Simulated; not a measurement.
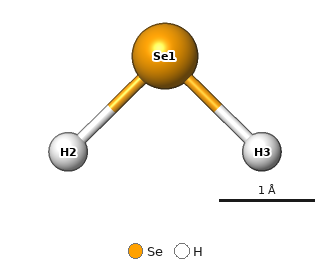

Fig. 1: The structure (ball-and-stick view, seen on its broad side; atoms are numbered from 1 in the order of the input). Bond lengths as drawn: H–Se 1.44 Å.

**Single-point calculation, with input and output: H2Se**

The run: single-point calculation of H2Se. Method and program: revPBE0/aug-cc-pVDZ, RKS, dispersion D3(BJ).

The input:
```yaml
crystal:
  periodic: [false, false, false]
  atoms:
    - {symbol: Se, position_ang: [0.549910, -0.269430, 0.274820]}
    - {symbol: H, position_ang: [0.044450, 1.070610, 0.141020]}
    - {symbol: H, position_ang: [-0.594360, -0.801190, -0.415830]}
basis:
  gaussian:
    orbitals: aug-cc-pVDZ
    ghost_atoms: [{symbol: Al, position_ang: [0.263170, -1.871300, -4.366550]}, {symbol: Cl, position_ang: [-1.381210, -1.523410, -3.057970]}]
hamiltonian:
  xc: {name: revPBE0}
  dispersion: d3bj
```

Machine: 1 thread of Intel Xeon @ 2.70GHz, 189 GiB of memory available, shared host.

Launched with:
```bash
dft run molecule.yaml --threads 1 --pin off --max-ram 2610MiB --events-out events.jsonl --progress --plain --runs-dir runs
```

Output:
```
Functional definition: revPBE0
  name "revPBE0"
  parameter a = 0.25
  parameter kappa = 1.245
  parameter beta = 0.06672455060314922
  exchange = (1 - a)*pbe_x(kappa = kappa, mu = beta*pi^2/3) + a*exact_x
  correlation = pbe_c(beta = beta)
1019 factors; their error is unknown
mean field evaluation 1: about -65376.6754 eV, gradient 7.0e0 eV
mean field evaluation 2: about -65376.7919 eV, gradient 5.2e0 eV
mean field evaluation 4: about -65376.8612 eV, gradient 1.9e-1 eV
mean field evaluation 8: about -65377.0147 eV, gradient 2.1e-3 eV
mean field -65377.01466053 eV, -2402.5609746422 hartree, gradient 5.9e-5 eV, S^2 0.000000; 0 other end points of the search recorded, 0 dependent functions left out
reference -65377.01471596 eV, -2402.5609766795 hartree; 18, 18 occupied and 90, 90 virtual orbitals, 1019 factors
Total energy: -65377.07101792 eV, -2402.5630457383 hartree
```

Summary:

| quantity | value |
| --- | --- |
| outcome | converged |
| total energy | −2402.563046 hartree |
| SCF energy | −2402.560977 hartree |
| dispersion energy | −0.002069 hartree |
| basis functions | 108 |
| SCF solution under orbital rotations | stable |
| wall time | 4.2 s |
| peak memory | 0.21 GiB |
